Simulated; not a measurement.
# States layer by layer in P/Cu(100)

The density of states of P/Cu(100), projected onto the atoms of each layer (PBE, 6 × 6 k-points in the plane). Symbols along the top name the layers, the dashed line is the Fermi level. The brightest or darkest 1 % of values share one colour.

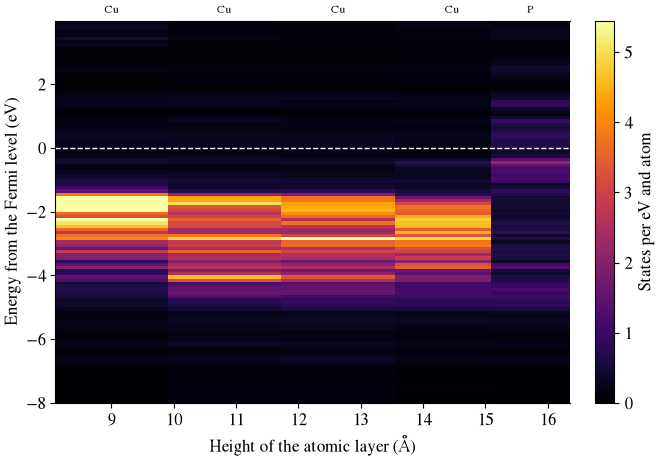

Within 1 eV of the Fermi level the P layer at 15.7 Å (one atom a cell, where full layers have four) has the most states, 0.89 per eV and atom, and the Cu layer at 12.6 Å the fewest, 0.25. There is one P atom to 26.1 Å² of surface. P sits on the upper face alone, in hollows; whether it would rather sit elsewhere isn't told here. The lower face is bare.

Values given without a source come from calculations.

Measured cost: 5 min on 4 threads of Arm Neoverse V1, shared host (relaxation of atoms and DOS, PBE, Cu16P, 17 atoms, k-mesh 6×6×1, cutoff 420 eV).
